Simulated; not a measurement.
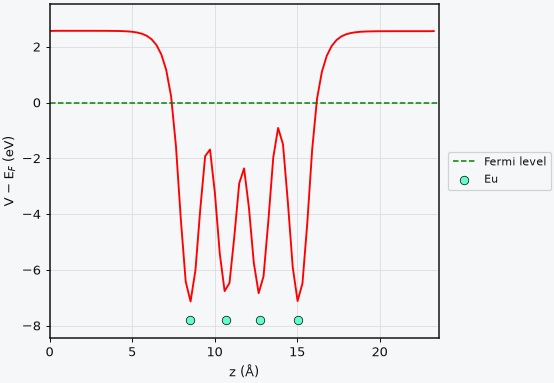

Plane-averaged electrostatic potential energy of an electron across the slab; circles at the bottom mark the heights of the atoms (positions after relaxation).

The material is a (100) slab cut from Eu (Im-3m), 4 atoms in the cell.

DFT PBE, scalar-relativistic, plane waves, PAW, spin-polarised, 7×7×1 k mesh, 420 eV cutoff.

> What is the work function?

The work function is 2.56 eV on the top face and 2.57 eV on the bottom face. The two vacuum levels nearly agree, so the slab has next to no dipole along its normal.

> How thick are slab and vacuum?

The outermost atoms are 6.6 Å apart, which leaves 17.0 Å of vacuum in a cell 23.6 Å high.

The run may have settled in a state above the lowest, so this need not be the ground state. Spin-orbit coupling is left out, which matters for Eu.

Timing: the PBE relaxation behind this (4 atoms in its input) took 89 s of wall time on 4 threads of Arm Neoverse V1, with a peak memory of 1.1 GiB. The host was shared, and the program was a development build.
